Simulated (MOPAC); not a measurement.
## Geometry relaxation, with input and output: C₂H₆Cl₂S₂Ti (charge +1) (part 1 of 2)

C₂H₆Cl₂S₂Ti, charge +1, multiplicity 2, computed with PM7, ROHF, dispersion built in (MOPAC 23.2.5).

The geometry was optimised with PM7.

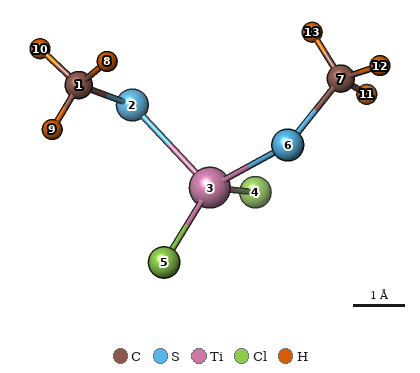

**Figure 1.** The structure as given in the input (ball-and-stick view, seen at a tilt; atoms are numbered from 1 in the order of the input). Sticks mark near contacts. Bond lengths as drawn: Cl–Ti 2.17 Å, C–H 1.10 Å, C–S 1.83 Å and S–Ti 2.27 Å.

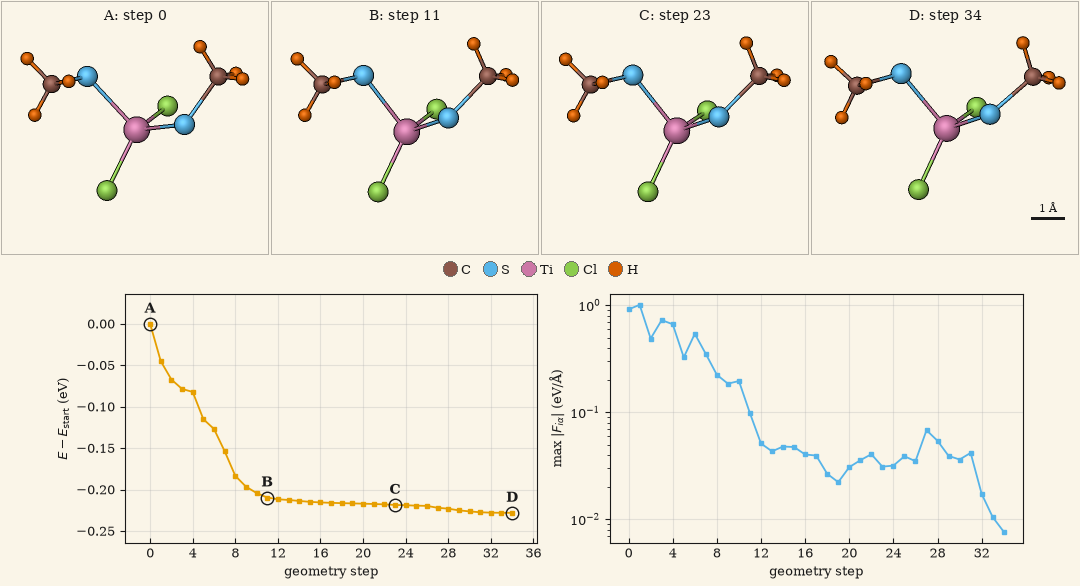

**Figure 2.** Frames of the relaxation (ball-and-stick view, seen at a tilt) above the curves, on which the letters mark them (steps are counted from 0).

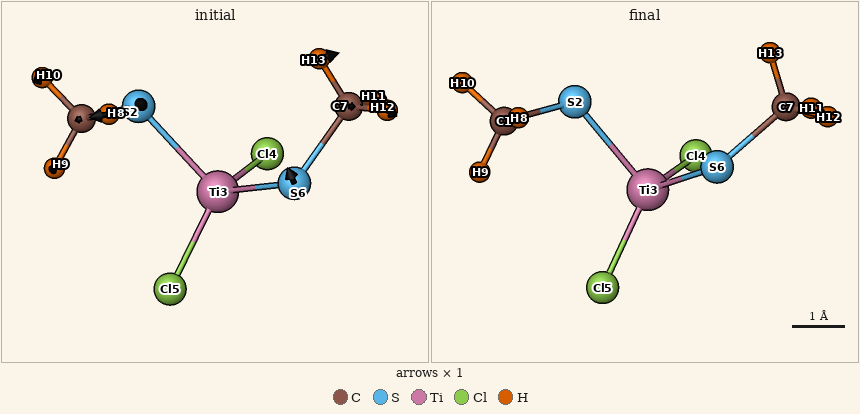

**Figure 3.** Before (left) and after (right) the relaxation, at one scale (ball-and-stick view, seen at a tilt). The black arrows give the displacements, at true length. The largest moves after the best rigid fit, 0.42 Å, are those of H8 and H13. By element the largest moves are H 0.42 Å, S 0.37 Å, C 0.15 Å, Cl 0.08 Å, Ti 0.06 Å. Among the contacts that change: C1–S2 1.827 → 1.790 Å, Ti3–Cl4 2.174 → 2.138 Å, C1–H10 1.100 → 1.111 Å, S2–Ti3 2.270 → 2.278 Å. Among the angles that change: S2–Ti3–S6 107.7° → 92.0°, S2–Ti3–Cl4 98.4° → 104.0°, Cl4–Ti3–Cl5 133.9° → 129.1°. The energy falls by 0.228 eV in 34 geometry steps. The largest force component goes from 0.92 to 0.0077 eV/Å. (Atoms are counted from 1 in the order of the input.)

The input and output of the run follow.

Input (input.mop)
```
PM7 RHF DOUBLET EF OPEN(1,1) CHARGE=1 GNORM=0.5 CYCLES=200 AUX(PRECISION=6) T=10M THREADS=1
PM7 optimise

C 1.914884 1 0.832161 1 1.662769 1
S 1.720363 1 0.661279 1 -0.145870 1
Ti -0.322811 1 1.288203 1 -0.911956 1
Cl 0.012993 1 0.945560 1 -3.031874 1
Cl -0.998499 1 2.995625 1 0.250356 1
S -1.833618 1 -0.237779 1 -0.173969 1
C -1.647889 1 -1.887499 1 -0.936754 1
H 1.281356 1 0.132085 1 2.220829 1
H 1.702405 1 1.845605 1 2.025010 1
H 2.962189 1 0.604749 1 1.909821 1
H -1.678856 1 -1.861373 1 -2.032736 1
H -2.487478 1 -2.510628 1 -0.595770 1
H -0.718661 1 -2.386259 1 -0.635499 1
```

Command:
```bash
mopac input.mop
```

Log
```
MOPAC v23.2.5
PM7 CALCULATION RESULTS

 *  PM7        - The PM7 Hamiltonian to be used
 *  DOUBLET    - SPIN STATE DEFINED AS A DOUBLET
 *  RHF        - RESTRICTED HARTREE-FOCK CALCULATION
 *
 *
 *
 *                 CHARGE ON SYSTEM = +1
 *
 *
 *
 *  OPEN(M,N)  - THERE ARE 1 ELECTRONS IN 1 LEVELS
 *  EF         - USE EF ROUTINE FOR MINIMUM SEARCH
 *  THREADS=1  - MULTI-THREADING NOT USED
 *  CYCLES=    - DO A MAXIMUM OF 200 STEPS
 *  GNORM      - EXIT WHEN GRADIENT NORM DROPS BELOW 0.500
 *  AUX        - OUTPUT AUXILIARY INFORMATION
PM7 RHF DOUBLET EF OPEN(1,1) CHARGE=1 GNORM=0.5 CYCLES=200 AUX(PRECISION=6) T=10M THREADS=1
 PM7 optimise

   ATOM   CHEMICAL          X               Y               Z
  NUMBER   SYMBOL      (ANGSTROMS)     (ANGSTROMS)     (ANGSTROMS)

     1       C          1.91488400  *   0.83216100  *   1.66276900  *
     2       S          1.72036300  *   0.66127900  *  -0.14587000  *
     3      Ti         -0.32281100  *   1.28820300  *  -0.91195600  *
     4      Cl          0.01299300  *   0.94556000  *  -3.03187400  *
     5      Cl         -0.99849900  *   2.99562500  *   0.25035600  *
     6       S         -1.83361800  *  -0.23777900  *  -0.17396900  *
     7       C         -1.64788900  *  -1.88749900  *  -0.93675400  *
     8       H          1.28135600  *   0.13208500  *   2.22082900  *
     9       H          1.70240500  *   1.84560500  *   2.02501000  *
    10       H          2.96218900  *   0.60474900  *   1.90982100  *
    11       H         -1.67885600  *  -1.86137300  *  -2.03273600  *
    12       H         -2.48747800  *  -2.51062800  *  -0.59577000  *
    13       H         -0.71866100  *  -2.38625900  *  -0.63549900  *

          CARTESIAN COORDINATES

    NO.       ATOM           X           Y           Z

     1         C          1.9149      0.8322      1.6628
     2         S          1.7204      0.6613     -0.1459
     3        Ti         -0.3228      1.2882     -0.9120
     4        Cl          0.0130      0.9456     -3.0319
     5        Cl         -0.9985      2.9956      0.2504
     6         S         -1.8336     -0.2378     -0.1740
     7         C         -1.6479     -1.8875     -0.9368
     8         H          1.2814      0.1321      2.2208
     9         H          1.7024      1.8456      2.0250
    10         H          2.9622      0.6047      1.9098
    11         H         -1.6789     -1.8614     -2.0327
    12         H         -2.4875     -2.5106     -0.5958
    13         H         -0.7187     -2.3863     -0.6355

           Empirical Formula: C2 H6 S2 Ti Cl2  =    13 atoms

      MOLECULAR POINT GROUP   :   C1

 DOUBLET STATE CALCULATION

      THERE ARE   21 DOUBLY FILLED LEVELS

      RHF CALCULATION, NO. OF DOUBLY OCCUPIED LEVELS = 21

                       NO. OF SINGLY OCCUPIED LEVELS =    1

          Geometry optimization using EF

          DIAGONAL MATRIX USED AS START HESSIAN

 CYCLE:     1 TIME:   0.285 TIME LEFT: 10.00M  GRAD.:    47.217 HEAT:  65.50403
 CYCLE:     2 TIME:   0.551 TIME LEFT:  9.99M  GRAD.:    38.529 HEAT:  64.46230
 CYCLE:     3 TIME:   0.270 TIME LEFT:  9.98M  GRAD.:    30.431 HEAT:  63.95199
 CYCLE:     4 TIME:   0.266 TIME LEFT:  9.98M  GRAD.:    30.623 HEAT:  63.69006
 CYCLE:     5 TIME:   0.266 TIME LEFT:  9.97M  GRAD.:    34.640 HEAT:  63.60685
 CYCLE:     6 TIME:   0.266 TIME LEFT:  9.97M  GRAD.:    15.252 HEAT:  62.84941
 CYCLE:     7 TIME:   0.266 TIME LEFT:  9.96M  GRAD.:    22.868 HEAT:  62.57640
 CYCLE:     8 TIME:   0.262 TIME LEFT:  9.96M  GRAD.:    19.611 HEAT:  61.95806
 CYCLE:     9 TIME:   0.262 TIME LEFT:  9.96M  GRAD.:    14.206 HEAT:  61.27293
 CYCLE:    10 TIME:   0.254 TIME LEFT:  9.95M  GRAD.:    12.676 HEAT:  60.97248
 CYCLE:    11 TIME:   0.254 TIME LEFT:  9.95M  GRAD.:    10.241 HEAT:  60.79336
 CYCLE:    12 TIME:   0.246 TIME LEFT:  9.94M  GRAD.:     6.399 HEAT:  60.66882
 CYCLE:    13 TIME:   0.254 TIME LEFT:  9.94M  GRAD.:     3.164 HEAT:  60.62057
 CYCLE:    14 TIME:   0.258 TIME LEFT:  9.93M  GRAD.:     2.877 HEAT:  60.60057
 CYCLE:    15 TIME:   0.246 TIME LEFT:  9.93M  GRAD.:     2.968 HEAT:  60.57396
 CYCLE:    16 TIME:   0.250 TIME LEFT:  9.93M  GRAD.:     2.856 HEAT:  60.54895
 CYCLE:    17 TIME:   0.250 TIME LEFT:  9.92M  GRAD.:     2.307 HEAT:  60.53211
 CYCLE:    18 TIME:   0.254 TIME LEFT:  9.92M  GRAD.:     1.975 HEAT:  60.52108
 CYCLE:    19 TIME:   0.246 TIME LEFT:  9.91M  GRAD.:     1.748 HEAT:  60.51273
 CYCLE:    20 TIME:   0.254 TIME LEFT:  9.91M  GRAD.:     1.604 HEAT:  60.50536
 CYCLE:    21 TIME:   0.250 TIME LEFT:  9.90M  GRAD.:     1.624 HEAT:  60.49808
 CYCLE:    22 TIME:   0.250 TIME LEFT:  9.90M  GRAD.:     1.943 HEAT:  60.48901
 CYCLE:    23 TIME:   0.250 TIME LEFT:  9.90M  GRAD.:     2.269 HEAT:  60.47820
 CYCLE:    24 TIME:   0.254 TIME LEFT:  9.89M  GRAD.:     2.313 HEAT:  60.46277
 CYCLE:    25 TIME:   0.254 TIME LEFT:  9.89M  GRAD.:     1.816 HEAT:  60.45484
 CYCLE:    26 TIME:   0.250 TIME LEFT:  9.88M  GRAD.:     2.261 HEAT:  60.44261
 CYCLE:    27 TIME:   0.238 TIME LEFT:  9.88M  GRAD.:     2.077 HEAT:  60.43657
 CYCLE:    28 TIME:   0.258 TIME LEFT:  9.88M  GRAD.:     4.874 HEAT:  60.38312
 CYCLE:    29 TIME:   0.250 TIME LEFT:  9.87M  GRAD.:     3.430 HEAT:  60.35901
 CYCLE:    30 TIME:   0.254 TIME LEFT:  9.87M  GRAD.:     2.426 HEAT:  60.31149
 CYCLE:    31 TIME:   0.254 TIME LEFT:  9.86M  GRAD.:     2.301 HEAT:  60.28336
 CYCLE:    32 TIME:   0.254 TIME LEFT:  9.86M  GRAD.:     3.100 HEAT:  60.25894
 CYCLE:    33 TIME:   0.250 TIME LEFT:  9.85M  GRAD.:     1.294 HEAT:  60.24763
 CYCLE:    34 TIME:   0.250 TIME LEFT:  9.85M  GRAD.:     0.682 HEAT:  60.24406
 CYCLE:    35 TIME:   0.242 TIME LEFT:  9.85M  GRAD.:     0.422 HEAT:  60.24313

     GRADIENT =  0.42215 IS LESS THAN CUTOFF =  0.50000

 -------------------------------------------------------------------------------
 PM7 RHF DOUBLET EF OPEN(1,1) CHARGE=1 GNORM=0.5 CYCLES=200 AUX(PRECISION=6) T=10M THREADS=1
 PM7 optimise

     GEOMETRY OPTIMISED USING EIGENVECTOR FOLLOWING (EF).
     SCF FIELD WAS ACHIEVED

                              PM7 CALCULATION

          FINAL HEAT OF FORMATION =         60.24309 KCAL/MOL =     252.05709 KJ/MOL

          COSMO AREA              =        194.12 SQUARE ANGSTROMS
          COSMO VOLUME            =        207.01 CUBIC ANGSTROMS

          GRADIENT NORM           =          0.42215          =       0.11708 PER ATOM
          IONIZATION POTENTIAL    =         13.093603 EV          STATE:   1 DOUBLET B
          HOMO (SOMO) LUMO (EV)   =      -13.788 (-10.341) -6.432
          NO. OF FILLED LEVELS    =         21
          AND NO. OF OPEN LEVELS  =          1
          MOLECULAR WEIGHT        =        212.9954         POINT GROUP:  C2

          MOLECULAR DIMENSIONS (Angstroms)

            Atom       Atom       Distance
            H    12    H    10     7.15263
            H    13   Cl     5     4.91976
           Cl     4    H     8     4.70011

          SCF CALCULATIONS        =         37

          WALL-CLOCK TIME         =      9.238 SECONDS
          COMPUTATION TIME        =      9.208 SECONDS

   ATOM   CHEMICAL          X               Y               Z
  NUMBER   SYMBOL      (ANGSTROMS)     (ANGSTROMS)     (ANGSTROMS)

     1       C          1.99240713  *   0.99360756  *   1.67766916  *
     2       S          1.57391586  *   0.45251942  *   0.02395484  *
     3      Ti         -0.32465704  *   1.29502040  *  -0.91247509  *
     4      Cl         -0.02772725  *   1.02654612  *  -3.01229524  *
     5      Cl         -0.99684230  *   3.02674469  *   0.14466605  *
     6       S         -1.58951004  *  -0.40395959  *  -0.06957555  *
     7       C         -1.76363712  *  -1.86828294  *  -1.08398602  *
     8       H          1.49658750  *   0.39021330  *   2.46122746  *
     9       H          1.77235781  *   2.04886423  *   1.91280940  *
    10       H          3.08299737  *   0.86648974  *   1.84700817  *
    11       H         -1.82100717  *  -1.70267937  *  -2.17319740  *
    12       H         -2.69773581  *  -2.40276031  *  -0.80915802  *
    13       H         -0.94668158  *  -2.59685922  *  -0.92249194  *

                             CARTESIAN COORDINATES

   1    C        1.992407128     0.993607555     1.677669163
   2    S        1.573915863     0.452519420     0.023954844
   3   Ti       -0.324657035     1.295020398    -0.912475089
   4   Cl       -0.027727253     1.026546123    -3.012295243
   5   Cl       -0.996842301     3.026744688     0.144666050
   6    S       -1.589510042    -0.403959592    -0.069575555
   7    C       -1.763637116    -1.868282942    -1.083986024
   8    H        1.496587497     0.390213299     2.461227461
   9    H        1.772357807     2.048864232     1.912809402
  10    H        3.082997367     0.866489741     1.847008173
  11    H       -1.821007169    -1.702679368    -2.173197397
  12    H       -2.697735812    -2.402760309    -0.809158016
  13    H       -0.946681578    -2.596859217    -0.922491941

           Empirical Formula: C2 H6 S2 Ti Cl2  =    13 atoms

      MOLECULAR POINT GROUP   :   C2
```
